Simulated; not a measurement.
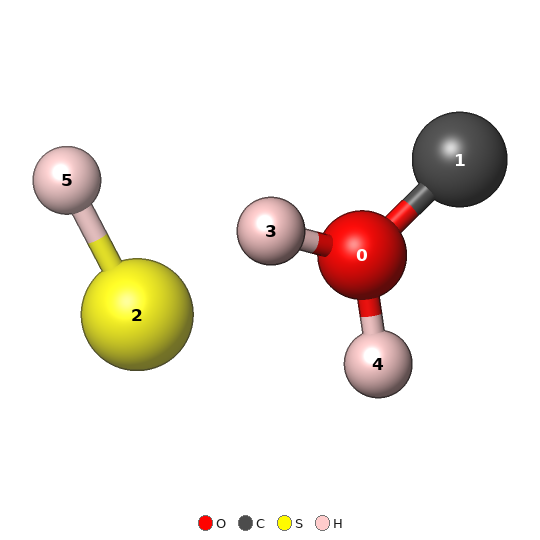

The structure as it stands in the input. Atoms are numbered from 0, in the order of the input.

Input:

```yaml
crystal:
  periodic: [false, false, false]
  atoms:
    - {symbol: O, position_ang: [0.131023, -0.642361, -0.632286]}
    - {symbol: C, position_ang: [0.632149, -0.249462, -1.670925]}
    - {symbol: S, position_ang: [-0.898290, 1.156585, 1.117323]}
    - {symbol: H, position_ang: [0.655423, -0.826920, 0.162600]}
    - {symbol: H, position_ang: [-0.789293, -0.944761, -0.582556]}
    - {symbol: H, position_ang: [0.324019, 1.573790, 1.490293]}
basis:
  gaussian: {orbitals: def2-SVPD}
total_charge: -1
hamiltonian: {xc: pbe, dispersion: d4}
relax: {f_tol: 0.03, max_steps: 250}
```

Command:

```sh
dft run in.yaml --threads 2 --pin off --events-out ev --progress --plain --max-ram 4352MiB
```

Result (its end):

```
816 factors; their error is unknown
mean field -13954.48707535 eV, -512.8179413280 hartree, gradient 9.7e-6 eV, S^2 0.000000; 1 other end points of the search recorded, 0 dependent functions left out
the calculation of the forces begins
reference -13954.48712162 eV, -512.8179430286 hartree; 17, 17 occupied and 77, 77 virtual orbitals, 816 factors
Total energy: -13954.58265503 eV, -512.8214538164 hartree
Atom 0 at     1.097457    -0.988586    -1.363432 Å, force     0.010556     0.006367    -0.009424 eV/Å
Atom 1 at     1.366263     0.102914    -1.052976 Å, force    -0.011019    -0.014690     0.006114 eV/Å
Atom 2 at     0.359586     0.643935     1.408189 Å, force     0.003895    -0.001762     0.005462 eV/Å
Atom 3 at    -1.595886    -0.531166     0.038082 Å, force     0.021580     0.016150     0.016575 eV/Å
Atom 4 at    -2.099665    -1.016395    -0.303805 Å, force    -0.026760    -0.018181    -0.019000 eV/Å
Atom 5 at     0.927276     1.856168     1.158390 Å, force     0.001748     0.012116     0.000274 eV/Å
Dipole moment:     0.157247    -0.239628    -0.577257 e Å
```

Cost: the run behind this (6 atoms in its input) needed 83 s on 2 threads of Arm Neoverse V2. The host was shared, so the time is rough. The program was a development build.
